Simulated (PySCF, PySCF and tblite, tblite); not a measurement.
# C₆H₁₀F₂: a path driven as ring inversion, and NMR exchange, part 3 of 4

PySCF and tblite. Atoms count from 0. Earlier steps stand in the parts before.

### Step 17. Single-point energy, minimum 2: PBE0/pcSseg-1

Job settings and geometry (Å):

```
{"job": {"kind": "sp", "xc": "PBE0", "basis": "pcSseg-1", "pop": false}, "charge": 0, "multiplicity": 1}
F     -2.190591    -0.632834     1.477826
C     -0.935455    -0.276793     1.018438
C     -1.036015     0.960640     0.138834
C      0.368104     1.467500    -0.206931
C      1.379723     0.317432    -0.326420
C      0.705846    -0.972878    -0.779887
F      0.114501    -0.763627    -2.014776
C     -0.351746    -1.445257     0.221471
H     -0.345998    -0.066284     1.920508
H     -1.607261     1.734220     0.652909
H     -1.576400     0.690332    -0.769723
H      0.319463     2.010900    -1.150402
H      0.714150     2.162789     0.559290
H      2.164237     0.585913    -1.034816
H      1.850348     0.115888     0.636776
H      1.448403    -1.762170    -0.953362
H     -1.165282    -1.919768    -0.331426
H      0.077706    -2.187305     0.894796
```

The log of the run:

```text
coarse grid: 14888 points
cycle   1  E = -433.6879653735  dE =  9.389e-01  |g| = 6.683e-01  |ddm| = 3.656e+00
cycle   2  E = -433.6394210194  dE =  4.854e-02  |g| = 9.094e-01  |ddm| = 1.150e+00
cycle   3  E = -433.7670743389  dE = -1.277e-01  |g| = 7.847e-02  |ddm| = 6.790e-01
cycle   4  E = -433.7680352595  dE = -9.609e-04  |g| = 3.834e-02  |ddm| = 7.914e-02
cycle   5  E = -433.7683592931  dE = -3.240e-04  |g| = 4.742e-03  |ddm| = 3.416e-02
cycle   6  E = -433.7683635209  dE = -4.228e-06  |g| = 1.504e-03  |ddm| = 5.649e-03
final grid: 144176 points
cycle   7  E = -433.8310430977  dE = -5.434e-05  |g| = 1.015e-02  |ddm| = 3.515e-02
cycle   8  E = -433.8310229214  dE =  2.018e-05  |g| = 1.453e-02  |ddm| = 1.927e-02
cycle   9  E = -433.8310669809  dE = -4.406e-05  |g| = 1.215e-03  |ddm| = 1.105e-02
cycle  10  E = -433.8310672150  dE = -2.342e-07  |g| = 3.293e-04  |ddm| = 1.193e-03
cycle  11  E = -433.8310672320  dE = -1.696e-08  |g| = 5.039e-05  |ddm| = 2.585e-04
cycle  12  E = -433.8310672325  dE = -5.004e-10  |g| = 1.635e-05  |ddm| = 6.089e-05
converged SCF energy = -433.8310672325
```

Run time: 6.4 s. Hardware: 1 thread of AMD EPYC 9R45, shared host; peak memory 0.64 GiB.

Key values: HOMO -8.55 eV, LUMO 1.04 eV; dipole 2.48 D.

Single-point energy, minimum 4: PBE0/pcSseg-1:

Job settings and geometry (Å):

```
{"job": {"kind": "sp", "xc": "PBE0", "basis": "pcSseg-1", "pop": false}, "charge": 0, "multiplicity": 1}
F     -2.509737    -0.452854     0.369468
C     -1.191022    -0.490367     0.792095
C     -0.656320     0.941367     0.881748
C     -0.023264     1.362682    -0.440762
C      1.226653     0.523104    -0.725628
C      1.065409    -0.908741    -0.205608
F      1.785125    -1.770408    -1.013587
C     -0.395455    -1.341757    -0.199095
H     -1.222592    -0.954222     1.785974
H      0.081751     1.003002     1.682644
H     -1.487663     1.600962     1.134444
H     -0.758130     1.234980    -1.236663
H      0.245563     2.418608    -0.407555
H      1.407254     0.474912    -1.800613
H      2.103016     0.979062    -0.262967
H      1.497815    -1.026451     0.796873
H     -0.813438    -1.205346    -1.198179
H     -0.468332    -2.400724     0.051540
```

The log of the run:

```text
coarse grid: 14888 points
cycle   1  E = -433.6864946079  dE =  9.399e-01  |g| = 6.732e-01  |ddm| = 3.654e+00
cycle   2  E = -433.6357834540  dE =  5.071e-02  |g| = 9.202e-01  |ddm| = 1.168e+00
cycle   3  E = -433.7666376510  dE = -1.309e-01  |g| = 7.978e-02  |ddm| = 6.926e-01
cycle   4  E = -433.7676569124  dE = -1.019e-03  |g| = 3.896e-02  |ddm| = 8.204e-02
cycle   5  E = -433.7679946784  dE = -3.378e-04  |g| = 4.807e-03  |ddm| = 3.549e-02
cycle   6  E = -433.7679991600  dE = -4.482e-06  |g| = 1.555e-03  |ddm| = 5.839e-03
final grid: 144176 points
cycle   7  E = -433.8296619654  dE = -5.521e-05  |g| = 1.018e-02  |ddm| = 3.532e-02
cycle   8  E = -433.8296411057  dE =  2.086e-05  |g| = 1.468e-02  |ddm| = 1.934e-02
cycle   9  E = -433.8296858693  dE = -4.476e-05  |g| = 1.237e-03  |ddm| = 1.116e-02
cycle  10  E = -433.8296861161  dE = -2.468e-07  |g| = 3.117e-04  |ddm| = 1.176e-03
cycle  11  E = -433.8296861315  dE = -1.539e-08  |g| = 5.494e-05  |ddm| = 2.471e-04
cycle  12  E = -433.8296861321  dE = -6.094e-10  |g| = 1.715e-05  |ddm| = 6.251e-05
converged SCF energy = -433.8296861321
```

Run time: 6.2 s. Hardware: 1 thread of AMD EPYC 9R45, shared host; peak memory 0.66 GiB.

In short: HOMO -8.72 eV, LUMO 1.08 eV; dipole 2.04 D.

### Step 18. Single-point energy, saddle of leg 5: PBE0/pcSseg-1

Job settings and geometry (Å):

```
{"job": {"kind": "sp", "xc": "PBE0", "basis": "pcSseg-1", "pop": false}, "charge": 0, "multiplicity": 1}
F     -2.458969    -0.492576     0.244103
C     -1.192123    -0.422591     0.812377
C     -0.748531     1.038086     0.783819
C      0.028558     1.358476    -0.484674
C      1.317327     0.549638    -0.464061
C      1.036903    -0.949793    -0.531094
F      1.050277    -1.324743    -1.869739
C     -0.301044    -1.427782     0.060970
H     -1.342468    -0.746750     1.850069
H     -0.121713     1.240093     1.654577
H     -1.644032     1.656966     0.859546
H     -0.563535     1.100235    -1.363591
H      0.256099     2.424216    -0.525310
H      1.952003     0.805409    -1.314025
H      1.870210     0.770919     0.450977
H      1.871851    -1.505735    -0.085813
H     -0.894992    -1.786862    -0.783577
H     -0.115821    -2.287206     0.705447
```

The log of the run:

```text
coarse grid: 14888 points
cycle   1  E = -433.6764570204  dE =  9.266e-01  |g| = 6.873e-01  |ddm| = 3.614e+00
cycle   2  E = -433.6187044146  dE =  5.775e-02  |g| = 9.543e-01  |ddm| = 1.129e+00
cycle   3  E = -433.7604728494  dE = -1.418e-01  |g| = 7.826e-02  |ddm| = 6.696e-01
cycle   4  E = -433.7614431727  dE = -9.703e-04  |g| = 3.873e-02  |ddm| = 7.894e-02
cycle   5  E = -433.7617764915  dE = -3.333e-04  |g| = 4.984e-03  |ddm| = 3.446e-02
cycle   6  E = -433.7617813204  dE = -4.829e-06  |g| = 1.413e-03  |ddm| = 5.765e-03
final grid: 144176 points
cycle   7  E = -433.8243443980  dE = -5.830e-05  |g| = 9.727e-03  |ddm| = 3.522e-02
cycle   8  E = -433.8243275218  dE =  1.688e-05  |g| = 1.360e-02  |ddm| = 1.795e-02
cycle   9  E = -433.8243665779  dE = -3.906e-05  |g| = 1.209e-03  |ddm| = 1.001e-02
cycle  10  E = -433.8243668025  dE = -2.246e-07  |g| = 3.490e-04  |ddm| = 1.128e-03
cycle  11  E = -433.8243668221  dE = -1.959e-08  |g| = 5.635e-05  |ddm| = 2.911e-04
cycle  12  E = -433.8243668227  dE = -6.559e-10  |g| = 1.473e-05  |ddm| = 6.226e-05
converged SCF energy = -433.8243668227
```

It took 6.2 s on 1 thread of AMD EPYC 9R45, shared host; peak memory 0.64 GiB.

This run: HOMO -8.64 eV, LUMO 1.01 eV; dipole 2.80 D.

### Step 19. Kinetics and line shapes

Job settings and geometry (Å):

```
{"job": {"smiles": "F[C@@H]1CCC[C@H](F)C1", "charge": 0, "mult": 1, "motion": "ring", "what": "6-membered ring", "atoms": [1, 2, 3, 4, 5, 7], "ring": [1, 2, 3, 4, 5, 7], "study": "path", "level": {"kind": "nmr", "xc": "PBE0", "basis": "pcSseg-1"}, "fields": [270, 400, 800], "first": 4, "seed": 797, "kind": "path"}, "charge": 0, "multiplicity": 1}
F     -2.405943    -0.537059     1.183307
C     -1.070514    -0.275566     0.938360
C     -0.932489     1.105596     0.308691
C      0.533309     1.389526    -0.007032
C      1.103712     0.317462    -0.931291
C      0.948200    -1.057346    -0.291765
F      1.431601    -2.022857    -1.155436
C     -0.513227    -1.357411     0.020598
H     -0.577299    -0.307095     1.919554
H     -1.331384     1.857653     0.991017
H     -1.526213     1.132078    -0.607168
H      0.623257     2.367234    -0.481384
H      1.108074     1.412939     0.921770
H      0.571003     0.320399    -1.884316
H      2.158838     0.506920    -1.134041
H      1.562572    -1.136926     0.615564
H     -1.086049    -1.371559    -0.909136
H     -0.606207    -2.337672     0.491052
```

The log of the run:

```text
stationary points (kcal/mol above the start)
  n  kind          group   xTB      DFT    lowest mode
  0  minimum      Cs       0.00     0.00     140.4
  1  saddle       C1       8.16    10.12    -111.7
  2  intermediate C1       5.32     5.57      63.8
  3  saddle       C1       5.79     5.96     -61.6
  4  intermediate C1       4.81     5.23      83.8
  5  intermediate C1       4.31     6.14      68.0
  6  saddle       Cs       7.95     9.62    -111.1
  7  minimum      Cs       2.71     0.73     109.9

GFN2-xTB energies: T/K, barrier G, reaction G (kcal/mol), k forward, k back (1/s)
 150.00     8.16     2.69       4.58   3.79e+04
 200.00     8.24     2.70   4.33e+03   3.84e+06
 250.00     8.34     2.71   2.58e+05   6.09e+07
 298.15     8.47     2.74   3.56e+06   3.61e+08
 350.00     8.63     2.77   2.64e+07   1.41e+09
 400.00     8.80     2.80   1.11e+08   3.74e+09
 500.00     9.20     2.87   8.04e+08   1.45e+10

PBE0/pcSseg-1 + D3(BJ) energies: T/K, barrier G, reaction G (kcal/mol), k forward, k back (1/s)
 150.00    10.12     0.72    0.00874     0.0963
 200.00    10.20     0.72       41.8        258
 250.00    10.30     0.74   6.51e+03   2.89e+04
 298.15    10.43     0.76   1.66e+05   6.02e+05
 350.00    10.59     0.79   1.98e+06   6.19e+06
 400.00    10.76     0.83   1.16e+07   3.28e+07
 500.00    11.16     0.90   1.36e+08   3.36e+08
```

Barriers by level (kcal/mol; entropies in cal/(mol K)). Zero-point and thermal terms come from xTB in every row. ΔG‡ leaves symmetry out; the rate counts equivalent paths (a factor of 1 or 2) and all 3 saddles; effective ΔG‡, where given, is the barrier that would give that rate by Eyring's equation alone:

| level | ΔE‡ | with zero-point | ΔH‡ | ΔS‡ | ΔG‡ (298 K) | ΔE of reaction | k at 298 K (1/s) | effective ΔG‡ |
| --- | --- | --- | --- | --- | --- | --- | --- | --- |
| GFN2-xTB | 8.16 | 8.15 | 7.79 | -2.3 | 8.47 | 2.71 | 3.6e+06 | 8.52 |
| PBE0/pcSseg-1 + D3(BJ) | 10.12 | 10.11 | 9.75 | -2.3 | 10.43 | 0.73 | 1.7e+05 | 10.33 |

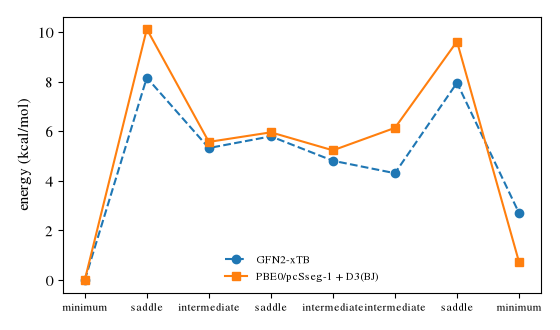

The xTB stationary points, at both levels.

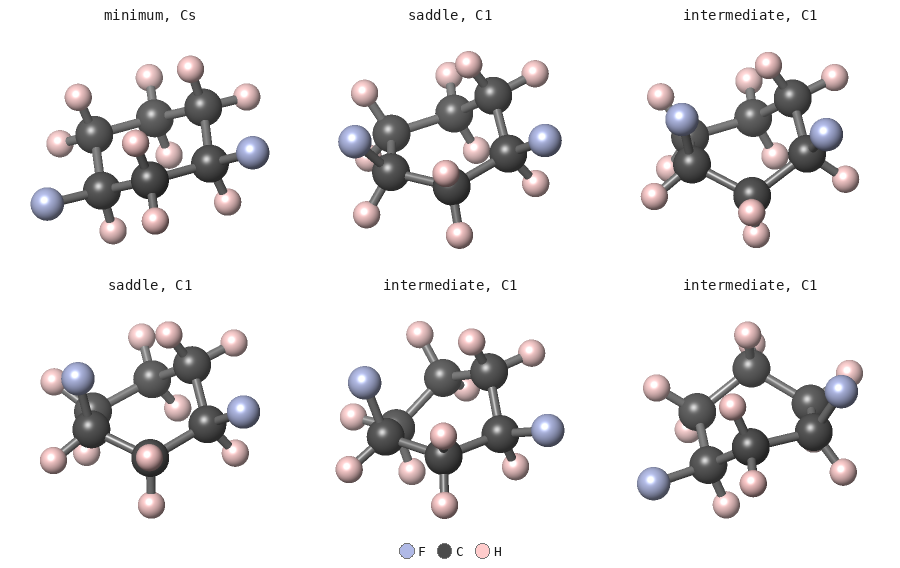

The stationary points in order.

Sites that the driver pairs across this motion, and where their lines would merge (no couplings; faster rotations, inversion at nitrogen or exchange between molecules can average them sooner):

| nucleus | sites: shielding (ppm) | proton frequency (MHz) | spread (Hz) | coalescence (K) | lines at 298 K |
| --- | --- | --- | --- | --- | --- |
| 19F | F0, F6: 374.5; F0, F6 (end): 380.3 | 800 | 4401 | 236 | – |
| 1H | H17: 28.99; H17 (end): 30.43 | 800 | 1151 | 221 | – |
| 13C | C7: 142.4; C7 (end): 147.5 | 800 | 1008 | 220 | – |
| 13C | C3: 165.0; C3 (end): 169.6 | 800 | 909 | 219 | – |
| 13C | C1, C5: 94.1; C1, C5 (end): 97.7 | 800 | 726 | 216 | – |
| 1H | H16: 30.03; H16 (end): 29.14 | 800 | 709 | 216 | – |
| 1H | H9, H14: 29.60; H9, H14 (end): 30.48 | 800 | 703 | 216 | – |
| 1H | H10, H13: 30.37; H10, H13 (end): 29.52 | 800 | 679 | 216 | – |

Rows that set an atom against itself at the end compare its shielding in the two forms.

### Step 20. Shieldings, start: PBE0/pcseg-1

Job settings and geometry (Å):

```
{"job": {"kind": "nmr", "xc": "PBE0", "basis": "pcseg-1", "pop": false}, "charge": 0, "multiplicity": 1}
F     -2.405943    -0.537059     1.183307
C     -1.070514    -0.275566     0.938360
C     -0.932489     1.105596     0.308691
C      0.533309     1.389526    -0.007032
C      1.103712     0.317462    -0.931291
C      0.948200    -1.057346    -0.291765
F      1.431601    -2.022857    -1.155436
C     -0.513227    -1.357411     0.020598
H     -0.577299    -0.307095     1.919554
H     -1.331384     1.857653     0.991017
H     -1.526213     1.132078    -0.607168
H      0.623257     2.367234    -0.481384
H      1.108074     1.412939     0.921770
H      0.571003     0.320399    -1.884316
H      2.158838     0.506920    -1.134041
H      1.562572    -1.136926     0.615564
H     -1.086049    -1.371559    -0.909136
H     -0.606207    -2.337672     0.491052
```

The log of the run:

```text
coarse grid: 14888 points
cycle   1  E = -433.6599800270  dE =  9.446e-01  |g| = 5.914e-01  |ddm| = 4.001e+00
cycle   2  E = -433.6221789154  dE =  3.780e-02  |g| = 7.883e-01  |ddm| = 1.205e+00
cycle   3  E = -433.7265138763  dE = -1.043e-01  |g| = 7.556e-02  |ddm| = 6.943e-01
cycle   4  E = -433.7274529054  dE = -9.390e-04  |g| = 3.503e-02  |ddm| = 8.758e-02
cycle   5  E = -433.7277385160  dE = -2.856e-04  |g| = 4.093e-03  |ddm| = 3.773e-02
cycle   6  E = -433.7277420574  dE = -3.541e-06  |g| = 1.333e-03  |ddm| = 6.064e-03
final grid: 144176 points
cycle   7  E = -433.7928348445  dE = -5.591e-05  |g| = 9.428e-03  |ddm| = 4.020e-02
cycle   8  E = -433.7928174001  dE =  1.744e-05  |g| = 1.342e-02  |ddm| = 1.987e-02
cycle   9  E = -433.7928555887  dE = -3.819e-05  |g| = 1.170e-03  |ddm| = 1.191e-02
cycle  10  E = -433.7928558301  dE = -2.414e-07  |g| = 3.157e-04  |ddm| = 1.414e-03
cycle  11  E = -433.7928558484  dE = -1.838e-08  |g| = 5.015e-05  |ddm| = 3.094e-04
cycle  12  E = -433.7928558490  dE = -5.504e-10  |g| = 1.475e-05  |ddm| = 6.160e-05
converged SCF energy = -433.7928558490

GIAO shielding tensors (ppm)
atom      isotropic    diamagn.    paramagn.     s11        s22        s33       span
  0 F      379.356     471.770     -92.414    352.136    381.065    404.867     52.731
  1 C      101.526     243.496    -141.970     63.413     85.133    156.033     92.621
  2 C      159.211     247.665     -88.454    147.916    161.099    168.618     20.702
  3 C      173.931     248.284     -74.353    163.382    176.410    182.000     18.618
  4 C      159.217     247.664     -88.447    147.898    161.125    168.629     20.731
  5 C      101.527     243.488    -141.961     63.405     85.137    156.040     92.635
  6 F      379.381     471.767     -92.387    352.186    381.046    404.910     52.724
  7 C      150.736     248.052     -97.316    129.542    153.362    169.305     39.763
  8 H       27.428      30.182      -2.755     24.299     28.456     29.527      5.227
  9 H       29.733      29.602       0.131     25.398     28.006     35.794     10.397
 10 H       30.483      30.360       0.122     27.681     28.609     35.158      7.477
 11 H       30.021      29.513       0.508     24.769     27.883     37.410     12.641
 12 H       30.813      30.683       0.129     26.887     28.691     36.860      9.974
 13 H       30.482      30.359       0.122     27.678     28.610     35.157      7.479
 14 H       29.732      29.601       0.131     25.395     28.006     35.794     10.399
 15 H       27.425      30.180      -2.754     24.297     28.454     29.525      5.227
 16 H       30.122      30.127      -0.004     28.013     28.688     33.666      5.653
 17 H       29.107      29.417      -0.310     25.330     27.926     34.065      8.735
```

Run time: 11 s. Hardware: 1 thread of AMD EPYC 9R45, shared host; peak memory 0.77 GiB.

Key values: HOMO -8.91 eV, LUMO 1.16 eV; dipole 2.26 D.

### Step 21. Single-point energy, saddle of leg 1: PBE0/pcseg-1

Job settings and geometry (Å):

```
{"job": {"kind": "sp", "xc": "PBE0", "basis": "pcseg-1", "pop": false}, "charge": 0, "multiplicity": 1}
F     -2.465560    -0.560828     1.019602
C     -1.128131    -0.209936     0.940054
C     -0.973574     1.057044     0.117280
C      0.508680     1.401045     0.097878
C      1.269115     0.388352    -0.753876
C      0.810556    -1.073194    -0.603073
F      0.438098    -1.513724    -1.869645
C     -0.355070    -1.393369     0.350150
H     -0.822117    -0.017892     1.977465
H     -1.561746     1.857167     0.568180
H     -1.341293     0.885336    -0.895595
H      0.665533     2.398985    -0.312491
H      0.890894     1.398330     1.121459
H      1.129301     0.643341    -1.806588
H      2.336261     0.459257    -0.540859
H      1.665577    -1.709414    -0.343618
H     -1.071463    -1.983387    -0.227361
H      0.004941    -2.027115     1.161040
```

The log of the run:

```text
coarse grid: 14888 points
cycle   1  E = -433.6431982582  dE =  9.221e-01  |g| = 6.024e-01  |ddm| = 4.017e+00
cycle   2  E = -433.6010649712  dE =  4.213e-02  |g| = 8.130e-01  |ddm| = 1.143e+00
cycle   3  E = -433.7122570876  dE = -1.112e-01  |g| = 7.321e-02  |ddm| = 6.570e-01
cycle   4  E = -433.7131313059  dE = -8.742e-04  |g| = 3.472e-02  |ddm| = 8.353e-02
cycle   5  E = -433.7134113027  dE = -2.800e-04  |g| = 4.047e-03  |ddm| = 3.552e-02
cycle   6  E = -433.7134146803  dE = -3.378e-06  |g| = 1.307e-03  |ddm| = 5.887e-03
final grid: 144176 points
cycle   7  E = -433.7769897666  dE = -4.802e-05  |g| = 9.361e-03  |ddm| = 3.454e-02
cycle   8  E = -433.7769731987  dE =  1.657e-05  |g| = 1.311e-02  |ddm| = 1.955e-02
cycle   9  E = -433.7770107927  dE = -3.759e-05  |g| = 1.172e-03  |ddm| = 1.137e-02
cycle  10  E = -433.7770110286  dE = -2.359e-07  |g| = 2.864e-04  |ddm| = 1.257e-03
cycle  11  E = -433.7770110430  dE = -1.444e-08  |g| = 4.514e-05  |ddm| = 2.851e-04
cycle  12  E = -433.7770110435  dE = -4.285e-10  |g| = 1.593e-05  |ddm| = 5.963e-05
converged SCF energy = -433.7770110435
```

Run time: 5 s. Hardware: 1 thread of AMD EPYC 9R45, shared host; peak memory 0.6 GiB.

Key values: HOMO -8.61 eV, LUMO 0.99 eV; dipole 2.86 D.

### Step 22. Shieldings, end: PBE0/pcseg-1

Job settings and geometry (Å):

```
{"job": {"kind": "nmr", "xc": "PBE0", "basis": "pcseg-1", "pop": false}, "charge": 0, "multiplicity": 1}
F     -2.157498    -0.490187    -0.468193
C     -1.276437    -0.455376     0.594209
C     -0.797016     0.978551     0.795845
C      0.087240     1.412538    -0.368883
C      1.307857     0.503776    -0.473475
C      0.877641    -0.941335    -0.703808
F      0.326894    -1.051391    -1.965097
C     -0.125347    -1.429644     0.341877
H     -1.860058    -0.795593     1.461685
H     -0.242826     1.031083     1.735055
H     -1.667461     1.632337     0.870423
H     -0.485903     1.347719    -1.295329
H      0.403508     2.447439    -0.231977
H      1.939751     0.818620    -1.305446
H      1.896509     0.549337     0.444855
H      1.750655    -1.609544    -0.713299
H     -0.540165    -2.383724     0.010378
H      0.405364    -1.585986     1.281397
```

The log of the run:

```text
coarse grid: 14888 points
cycle   1  E = -433.6576714710  dE =  9.439e-01  |g| = 5.993e-01  |ddm| = 4.009e+00
cycle   2  E = -433.6166974220  dE =  4.097e-02  |g| = 8.050e-01  |ddm| = 1.198e+00
cycle   3  E = -433.7278150404  dE = -1.111e-01  |g| = 7.179e-02  |ddm| = 6.978e-01
cycle   4  E = -433.7286034767  dE = -7.884e-04  |g| = 3.381e-02  |ddm| = 7.890e-02
cycle   5  E = -433.7288627824  dE = -2.593e-04  |g| = 4.760e-03  |ddm| = 3.573e-02
cycle   6  E = -433.7288674483  dE = -4.666e-06  |g| = 1.349e-03  |ddm| = 6.335e-03
final grid: 144176 points
cycle   7  E = -433.7917937622  dE = -4.749e-05  |g| = 9.837e-03  |ddm| = 3.290e-02
cycle   8  E = -433.7917761893  dE =  1.757e-05  |g| = 1.364e-02  |ddm| = 2.060e-02
cycle   9  E = -433.7918168903  dE = -4.070e-05  |g| = 1.056e-03  |ddm| = 1.179e-02
cycle  10  E = -433.7918170809  dE = -1.906e-07  |g| = 3.348e-04  |ddm| = 1.260e-03
cycle  11  E = -433.7918171007  dE = -1.980e-08  |g| = 3.932e-05  |ddm| = 3.254e-04
cycle  12  E = -433.7918171011  dE = -3.512e-10  |g| = 9.221e-06  |ddm| = 6.009e-05
converged SCF energy = -433.7918171011

GIAO shielding tensors (ppm)
atom      isotropic    diamagn.    paramagn.     s11        s22        s33       span
  0 F      385.583     475.297     -89.714    329.148    397.043    430.558    101.411
  1 C      105.081     240.215    -135.134     68.551     87.755    158.938     90.386
  2 C      160.452     247.584     -87.132    150.852    161.311    169.192     18.339
  3 C      177.654     245.801     -68.147    169.083    178.421    185.459     16.376
  4 C      160.452     247.569     -87.117    150.857    161.309    169.189     18.332
  5 C      105.084     240.199    -135.116     68.544     87.761    158.946     90.402
  6 F      385.527     475.287     -89.759    328.991    397.040    430.550    101.559
  7 C      155.661     248.543     -92.882    143.116    161.833    162.033     18.918
  8 H       26.888      29.063      -2.174     23.647     25.908     31.111      7.464
  9 H       30.631      30.373       0.257     27.425     28.318     36.150      8.725
 10 H       29.646      29.259       0.387     25.553     27.362     36.024     10.470
 11 H       29.409      29.655      -0.246     27.083     27.270     33.873      6.790
 12 H       30.464      29.460       1.005     25.040     28.322     38.031     12.992
 13 H       29.648      29.278       0.370     25.555     27.365     36.023     10.468
 14 H       30.631      30.383       0.248     27.420     28.321     36.151      8.730
 15 H       26.890      29.076      -2.186     23.647     25.912     31.112      7.465
 16 H       29.255      28.889       0.365     25.800     27.403     34.561      8.761
 17 H       30.589      30.364       0.226     27.824     27.913     36.031      8.207
```

Run time: 10 s. Hardware: 1 thread of AMD EPYC 9R45, shared host; peak memory 0.77 GiB.

This run: HOMO -8.53 eV, LUMO 1.02 eV; dipole 3.38 D.

[end of part 3 of 4]
